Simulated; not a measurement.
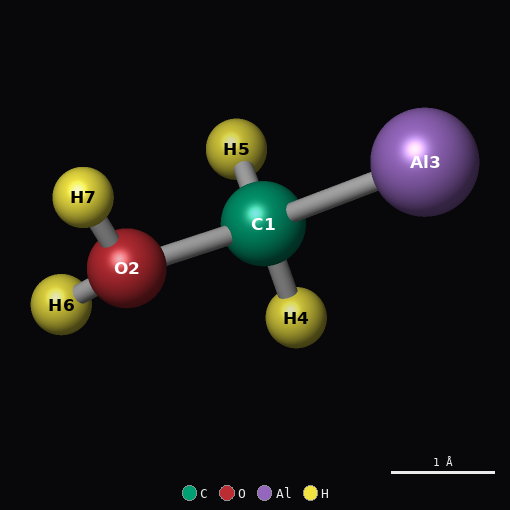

The view is orthographic, and the bar gives the scale. Charge +1, singlet. Computed geometry: PBE0-D4/def2-TZVP optimisation. No frequency run is at hand to confirm it as a minimum.

Give an XYZ file in the frame of the picture: x to the right, y up, z towards the viewer, origin at the mean of the atomic positions.

```xyz
7
CH4AlO
C    0.49   0.08  -0.26
O   -0.85  -0.36   0.35
Al   2.07   0.68   1.12
H    0.81  -0.84  -0.76
H    0.23   0.81  -1.04
H   -1.49  -0.71  -0.29
H   -1.27   0.34   0.88
```

Run time: the PBE0-D4/def2-TZVP run behind this (7 atoms in its input) took 15 s (wall time) on 2 threads of Arm Neoverse V1. The host was shared, and the program was a development build.
